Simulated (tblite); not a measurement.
Run report: C₂H₆, molecular dynamics (part 1 of 2)

The run: molecular dynamics of C₂H₆ (ethane), SMILES CC. Method and program: GFN2-xTB Langevin dynamics, gas phase (tblite 0.8.0).

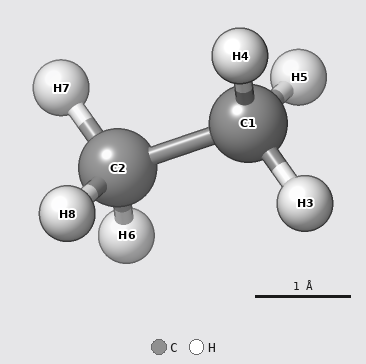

Figure 1. The starting structure (ball-and-stick view, seen at a tilt; atoms are numbered from 1 in the order of the input). Bond lengths as drawn: C–C 1.52 Å and C–H 1.09 Å.

**Results in brief**

| quantity | value |
| --- | --- |
| outcome | finished |
| mean temperature over the second half | 351 K |
| trajectory | 41 frames kept, 1000 fs |
| hardware | 1 CPU thread, shared host |
| wall time | 13 s |
| peak memory | 0.18 GiB |

**Input**
```
{"job": {"kind": "md", "xc": "GFN2-xTB", "basis": "xTB", "temperature": 300, "steps": 2000, "every": 50}, "charge": 0, "multiplicity": 1}
C     -0.752444     0.105711    -0.016785
C      0.754599    -0.102632     0.010439
H     -1.217476    -0.561754    -0.738968
H     -0.993725     1.129808    -0.292953
H     -1.183501    -0.094940     0.961506
H      0.993409    -1.128469     0.282830
H      1.220768     0.560559     0.736035
H      1.187428     0.101131    -0.966669
```

The first line tells a small driver script what to run in tblite; the rest is the geometry in Å.

Run as:
```bash
OMP_NUM_THREADS=1 python <driver script> task.json out
```

**Output**
```
t/fs     T/K      E/eV
    0.0   234.1   -199.63280
   25.0    35.3   -199.48554
   50.0   105.6   -199.52029
   75.0   111.2   -199.36775
  100.0   369.6   -199.54244
  125.0   200.6   -199.28192
  150.0   290.1   -199.36475
  175.0   244.8   -199.29824
  200.0   282.8   -199.40492
  225.0   356.6   -199.35001
  250.0   422.7   -199.26747
  275.0   242.8   -199.11732
  300.0   499.7   -199.30491
  325.0   349.6   -199.30020
  350.0   320.2   -199.28937
  375.0   232.6   -199.08853
  400.0   434.5   -199.18903
  425.0   562.0   -199.23305
  450.0   487.3   -199.23979
  475.0   433.8   -199.18691
  500.0   433.5   -199.27709
  525.0   177.7   -199.13997
  550.0   356.2   -199.42205
  575.0   262.7   -199.33129
  600.0   323.7   -199.11797
  625.0   296.2   -199.32012
  650.0   308.2   -199.23026
  675.0   396.9   -199.14544
  700.0   555.0   -199.37141
  725.0   213.3   -199.17225
  750.0   271.3   -199.28570
  775.0   382.2   -199.38799
  800.0   306.9   -199.32239
  825.0   367.4   -199.37494
  850.0   345.4   -199.40072
  875.0   358.7   -199.30975
  900.0   375.1   -199.38115
  925.0   253.3   -199.18037
  950.0   523.9   -199.41753
  975.0   389.8   -199.35514
 1000.0   482.5   -199.39190
```

**Trajectory as extended XYZ (Å, eV, eV/Å), 41 frames, from step=0 to step=40**
```
8
Properties=species:S:1:pos:R:3:forces:R:3 step=0 time_fs=0.0 energy=-199.63280 temperature=234.1
C    -0.7524    0.1057   -0.0168    0.0072  -0.0022   0.0010
C     0.7546   -0.1026    0.0104    0.0010  -0.0017  -0.0005
H    -1.2175   -0.5618   -0.7390   -0.0018   0.0028   0.0015
H    -0.9937    1.1298   -0.2930    0.0042  -0.0009   0.0002
H    -1.1835   -0.0949    0.9615   -0.0040  -0.0009  -0.0004
H     0.9934   -1.1285    0.2828    0.0015   0.0047  -0.0017
H     1.2208    0.5606    0.7360   -0.0055  -0.0009  -0.0060
H     1.1874    0.1011   -0.9667   -0.0028  -0.0007   0.0059
8
Properties=species:S:1:pos:R:3:forces:R:3 step=1 time_fs=25.0 energy=-199.48554 temperature=35.3
C    -0.7608    0.1170   -0.0041    0.4770   0.6048   1.2356
C     0.7714   -0.0973   -0.0039   -1.3019  -1.8089   0.8044
H    -1.1692   -0.4311   -0.8180   -0.4894  -0.3811  -0.4841
H    -1.0140    1.1806   -0.1178    0.0918  -0.3667  -0.0154
H    -1.2162   -0.2407    0.9496    0.3448   0.3047  -0.7160
H     0.9379   -1.1122    0.4547    0.1056   0.9373  -0.2735
H     1.3116    0.6331    0.5591    0.2018   0.3534   0.0851
H     1.0803   -0.1931   -1.0171    0.5703   0.3565  -0.6361
8
Properties=species:S:1:pos:R:3:forces:R:3 step=2 time_fs=50.0 energy=-199.52029 temperature=105.6
C    -0.7703    0.1268    0.0539    1.2639   0.2084  -0.5000
C     0.7715   -0.1276   -0.0615   -1.1177  -0.6776  -0.0125
H    -1.3394   -0.4480   -0.6888    0.2486   0.2808   0.3434
H    -0.8576    1.1993   -0.1138   -0.5696  -0.1243  -0.1832
H    -1.1268   -0.0883    1.0475   -0.0753  -0.1498   0.1978
H     1.0545   -1.0334    0.4819   -0.0398   0.1123  -0.1548
H     1.2872    0.7084    0.3792    0.2661   0.1549  -0.0158
H     1.0468   -0.2581   -1.1131    0.0240   0.1955   0.3251
8
Properties=species:S:1:pos:R:3:forces:R:3 step=3 time_fs=75.0 energy=-199.36775 temperature=111.2
C    -0.7312    0.1279    0.1132   -0.5701   0.1875  -1.4369
C     0.7418   -0.1170   -0.1166    0.0387   1.0712  -1.3157
H    -1.2923   -0.7050   -0.3855    0.1883   0.9870   0.4009
H    -0.9845    1.1168   -0.3004   -0.3246  -0.5453  -0.1121
H    -1.0000    0.1526    1.1428   -0.0335  -0.1079   0.7881
H     0.9573   -0.9566    0.4447    1.0104  -1.6452   1.2299
H     1.3517    0.7568    0.2364   -0.4190  -0.9161  -0.7268
H     0.9063   -0.4312   -1.1951    0.1097   0.9688   1.1727
8
Properties=species:S:1:pos:R:3:forces:R:3 step=4 time_fs=100.0 energy=-199.54244 temperature=369.6
C    -0.7032    0.1160    0.2061   -1.0362   0.6675  -0.0796
C     0.7089   -0.1100   -0.2167    0.9216  -0.9376   0.0923
H    -1.3317   -0.7624    0.0745    0.0312   0.0343  -0.0362
H    -1.1432    0.9518   -0.3626    0.0546  -0.3386   0.1304
H    -0.7279    0.4135    1.2525   -0.0777  -0.1381   0.0718
H     1.0732   -1.0517    0.2481    0.0999   0.7603   0.1109
H     1.2933    0.7630    0.1050    0.1434  -0.5584  -0.3426
H     0.8236   -0.3171   -1.2842   -0.1370   0.5107   0.0529
8
Properties=species:S:1:pos:R:3:forces:R:3 step=5 time_fs=125.0 energy=-199.28192 temperature=200.6
C    -0.6717    0.0892    0.3197   -1.4514   0.5675  -0.4355
C     0.6918   -0.0895   -0.3299   -0.7741  -2.5946   1.2623
H    -1.2864   -0.7950    0.4424    0.2336  -0.4888  -0.2835
H    -1.3190    0.7708   -0.3251    0.8946  -0.4722   0.9975
H    -0.5769    0.4813    1.3368    0.0193   0.2514  -0.3398
H     1.1643   -1.0982   -0.0270   -0.4981   1.7527  -0.3461
H     1.2081    0.7476   -0.0193    1.7663   1.2750   0.6966
H     0.6312   -0.0377   -1.3722   -0.1903  -0.2910  -1.5514
8
Properties=species:S:1:pos:R:3:forces:R:3 step=6 time_fs=150.0 energy=-199.36475 temperature=290.1
C    -0.6797    0.0714    0.3593    0.2381  -1.1086  -0.1440
C     0.6986   -0.0487   -0.3525   -1.5891   0.0662  -0.2957
H    -1.2443   -0.8604    0.2201    0.2513  -0.0999  -0.3884
H    -1.3372    0.8224   -0.0713    0.4356   0.3936   0.4137
H    -0.5841    0.0733    1.4469    0.1311   0.8611  -0.1882
H     1.1918   -0.9355    0.0122    0.3949   0.1484   0.0512
H     1.2921    0.8410   -0.3823    0.4406   0.4490   1.0866
H     0.5111   -0.1390   -1.4101   -0.3026  -0.7097  -0.5352
8
Properties=species:S:1:pos:R:3:forces:R:3 step=7 time_fs=175.0 energy=-199.29824 temperature=244.8
C    -0.6846   -0.0180    0.3528    0.9460  -2.2784  -0.4750
C     0.6913    0.0242   -0.3438   -1.2815   0.8983  -2.5439
H    -1.4023   -0.7803   -0.0172    0.8719  -0.0831  -0.0085
H    -1.1986    0.8521    0.1894   -0.9651   2.3561   0.0234
H    -0.5080   -0.2365    1.3940   -0.1872   0.2569   0.3316
H     1.3622   -0.6558    0.0737    1.0673  -0.6772   0.8586
H     1.0753    1.0582   -0.4123   -0.0205  -0.5493   0.6743
H     0.6585   -0.2518   -1.4486   -0.4309   0.0767   1.1395
8
Properties=species:S:1:pos:R:3:forces:R:3 step=8 time_fs=200.0 energy=-199.40492 temperature=282.8
C    -0.6821   -0.0795    0.3096   -0.1304   1.2241   1.0929
C     0.6796    0.0822   -0.3158    1.5182  -0.5961  -1.2453
H    -1.3170   -0.7546   -0.2046   -0.3247  -0.8180  -0.3793
H    -1.2095    0.8964    0.2929    0.2262  -0.4867   0.1527
H    -0.5730   -0.3970    1.3750   -0.2144   0.2710  -0.8352
H     1.3850   -0.6677    0.1296   -0.4107   0.8710  -0.2077
H     1.0739    1.1222   -0.1881   -0.2206  -1.0647  -0.0306
H     0.7311   -0.1737   -1.4354   -0.4436   0.5993   1.4525
8
Properties=species:S:1:pos:R:3:forces:R:3 step=9 time_fs=225.0 energy=-199.35001 temperature=356.6
C    -0.6847   -0.1195    0.2484   -1.7140   1.0557   1.1477
C     0.6943    0.1327   -0.2535    0.9556  -1.7262   0.9787
H    -1.1795   -0.8007   -0.4487   -0.1047  -0.0644   0.5955
H    -1.3033    0.8301    0.2804    0.6280  -0.9416  -0.1781
H    -0.6860   -0.4919    1.2945   -0.1313  -0.0142  -0.7517
H     1.3722   -0.6478    0.1638   -0.2398   0.5378  -0.1333
H     1.1210    1.0769   -0.0519    0.1857   0.9479   0.2348
H     0.6431   -0.0778   -1.2721    0.4204   0.2051  -1.8936
8
Properties=species:S:1:pos:R:3:forces:R:3 step=10 time_fs=250.0 energy=-199.26747 temperature=422.7
C    -0.7116   -0.1694    0.2046   -0.3525   0.0811  -0.9934
C     0.7264    0.1615   -0.2266   -0.2975   0.8078   1.9114
H    -1.1771   -0.9626   -0.4693    0.7303   0.7678   1.2953
H    -1.3730    0.6979    0.1599    0.1603   0.2208  -0.6357
H    -0.7131   -0.3422    1.2489   -0.1121  -1.2044   0.8719
H     1.4092   -0.6521    0.0176   -0.2530  -0.2192  -0.6831
H     1.1399    0.9915    0.4572   -0.7804  -0.6872  -1.3955
H     0.6211    0.4237   -1.2584    0.9050   0.2333  -0.3709
8
Properties=species:S:1:pos:R:3:forces:R:3 step=11 time_fs=275.0 energy=-199.11732 temperature=242.8
C    -0.7340   -0.2147    0.2103    1.7132   0.0278  -0.5172
C     0.7433    0.2029   -0.2339   -1.8417   1.7510   1.6889
H    -1.1020   -1.0749   -0.3740    0.3177   0.3157   0.6544
H    -1.4169    0.5971    0.0753   -0.2526   0.5760  -0.4953
H    -0.7036   -0.3222    1.2732   -0.1762  -0.9688   0.5156
H     1.4001   -0.6063   -0.3908    0.1592  -0.9427  -0.9123
H     1.2736    0.7011    0.6790   -1.1791  -0.0840  -1.7207
H     0.5190    0.8907   -1.0907    1.2595  -0.6750   0.7866
8
Properties=species:S:1:pos:R:3:forces:R:3 step=12 time_fs=300.0 energy=-199.30491 temperature=499.7
C    -0.6963   -0.2439    0.1500    0.5857  -1.1835   2.4524
C     0.6996    0.2785   -0.1690   -0.3139  -0.7586   0.6941
H    -0.8427   -1.0693   -0.5302   -0.6504   0.0493  -0.2116
H    -1.4993    0.4630    0.1729   -0.1959   0.4038  -0.3918
H    -0.6877   -0.7115    1.2004   -0.0445   0.5282  -1.2669
H     1.2727   -0.6382   -0.2330    0.4881  -0.0039  -0.6595
H     1.2254    0.8197    0.6231   -0.6567   0.5235  -0.3353
H     0.5698    0.7805   -1.1063    0.7875   0.4411  -0.2815
8
Properties=species:S:1:pos:R:3:forces:R:3 step=13 time_fs=325.0 energy=-199.30020 temperature=349.6
C    -0.6883   -0.2746    0.1209   -0.3715  -0.4797   0.7369
C     0.7018    0.2883   -0.1451   -0.6437  -2.9887   0.5593
H    -1.0885   -0.9925   -0.6022    0.1712   0.7323  -0.4660
H    -1.3032    0.6221    0.2551   -0.5094  -0.7673  -0.0268
H    -0.6777   -0.9195    1.0235   -0.0320   0.8576   0.0031
H     1.3997   -0.5346    0.0332    0.3106   0.3700  -0.5260
H     0.8561    1.0152    0.5626    0.6451   1.7172   1.6007
H     0.7294    0.7030   -1.0908    0.4296   0.5586  -1.8811
8
Properties=species:S:1:pos:R:3:forces:R:3 step=14 time_fs=350.0 energy=-199.28937 temperature=320.2
C    -0.7128   -0.2666    0.1076    0.7506   0.5856  -2.3417
C     0.7221    0.2733   -0.1034   -0.1974  -2.4477  -0.5872
H    -1.0349   -0.9983   -0.6421    0.2692   0.4962  -0.5863
H    -1.2583    0.6466    0.0004   -1.1806   0.0254   0.3215
H    -0.8963   -0.8267    0.9614    0.0894  -0.1476   2.0852
H     1.4191   -0.6052   -0.1115   -0.2427   1.0554   0.1708
H     0.8958    0.9565    0.6727    0.6782   0.6186   1.0804
H     0.8263    0.8115   -1.0399   -0.1668  -0.1858  -0.1427
8
Properties=species:S:1:pos:R:3:forces:R:3 step=15 time_fs=375.0 energy=-199.08853 temperature=232.6
C    -0.7329   -0.2507    0.1029    1.2075   0.8353  -1.7319
C     0.7150    0.2742   -0.0936    0.8665   0.8612   0.6486
H    -0.8015   -0.9685   -0.6798   -0.5487  -0.7145  -0.9116
H    -1.4424    0.5173   -0.1425   -0.5083   0.2082   0.7028
H    -0.8665   -0.8414    0.9836   -0.0661   0.5463   0.7858
H     1.2388   -0.6514   -0.2513    0.9314  -0.1111   0.2126
H     1.0993    0.7894    0.8410   -0.4110  -0.6104  -1.0603
H     1.0476    0.9496   -0.9797   -1.4714  -1.0150   1.3541
8
Properties=species:S:1:pos:R:3:forces:R:3 step=16 time_fs=400.0 energy=-199.18903 temperature=434.5
C    -0.7269   -0.2707   -0.0163    0.5003  -0.7121  -0.5615
C     0.7331    0.2776    0.0151   -0.9938   0.0268  -0.7619
H    -0.9447   -0.9983   -0.8351    0.6634   0.0764   0.7068
H    -1.3262    0.5636   -0.3487   -0.6795   0.2216   0.9863
H    -0.9423   -0.7792    0.9968   -0.0422   1.1612  -1.7449
H     1.4112   -0.5355   -0.0918    0.6344  -0.5896   0.4641
H     0.7423    0.7477    0.9847    0.8299   0.3121   0.0345
H     1.0436    0.9846   -0.8073   -0.9126  -0.4964   0.8766
8
Properties=species:S:1:pos:R:3:forces:R:3 step=17 time_fs=425.0 energy=-199.23305 temperature=562.0
C    -0.7316   -0.2164   -0.0935    0.4706  -1.4277  -1.3010
C     0.7384    0.2008    0.0998   -0.1552  -0.8188   0.0812
H    -0.9406   -0.6705   -1.1339    0.6807  -0.3113   1.7180
H    -1.2962    0.6743   -0.2399   -0.5504   0.7936   0.8150
H    -1.0695   -0.8496    0.7656    0.0417   0.5926  -1.1190
H     1.5494   -0.5603    0.2372   -1.2569   0.2534   0.1578
H     0.7137    0.8942    0.9109    0.4145   0.2181   0.8161
H     1.0402    0.7547   -0.7439    0.3550   0.7001  -1.1681
8
Properties=species:S:1:pos:R:3:forces:R:3 step=18 time_fs=450.0 energy=-199.23979 temperature=487.3
C    -0.7349   -0.0887   -0.0971   -0.8952   0.0138  -1.0493
C     0.7299    0.1198    0.1013    2.3092   0.2014  -0.3698
H    -0.8399   -0.5997   -1.0658   -0.2134   0.0726   0.2571
H    -1.4887    0.7240   -0.1098    1.0538  -0.0177   0.1861
H    -0.9982   -0.7790    0.6476   -1.0205  -0.8304   1.0078
H     1.1802   -0.8173    0.5268   -0.4355   0.8396  -0.1807
H     1.1100    0.9699    0.7233   -0.7686  -0.6525  -0.4927
H     1.2023    0.1954   -0.9029   -0.0297   0.3732   0.6414
8
Properties=species:S:1:pos:R:3:forces:R:3 step=19 time_fs=475.0 energy=-199.18691 temperature=433.8
C    -0.7333    0.0102   -0.1195   -0.6243  -0.2956   0.4263
C     0.7446   -0.0183    0.1044    1.5441   2.7677  -1.6805
H    -1.0652   -0.5913   -0.9546    0.1075  -0.0724  -0.1516
H    -1.2322    0.9658   -0.1481    0.5335   0.6695  -0.6274
H    -1.1341   -0.3765    0.7632   -1.1310  -1.1858   1.4427
H     1.1864   -0.8260    0.6465   -0.2637  -0.8614  -0.2542
H     1.0737    0.8804    0.7165   -0.4099  -0.7036  -0.8366
H     1.1650    0.1092   -0.9560    0.2439  -0.3184   1.6814
8
Properties=species:S:1:pos:R:3:forces:R:3 step=20 time_fs=500.0 energy=-199.27709 temperature=433.5
C    -0.7538    0.0550   -0.0980   -0.1391   1.3927   1.9926
C     0.7621   -0.0807    0.0799   -0.7885   0.7168  -1.0428
H    -1.2366   -0.8198   -0.4862   -0.2057  -0.0198  -0.1950
H    -0.9463    0.9856   -0.6396    0.0330  -0.5821  -0.7513
H    -1.1976    0.3922    0.8865    0.1730  -1.1842  -0.5901
H     1.1932   -0.9985    0.3695   -0.2015  -1.3588   0.0865
H     1.0520    0.5929    0.8409    0.5081   1.0237   0.5254
H     1.1632    0.2118   -0.8814    0.6207   0.0116  -0.0252
```
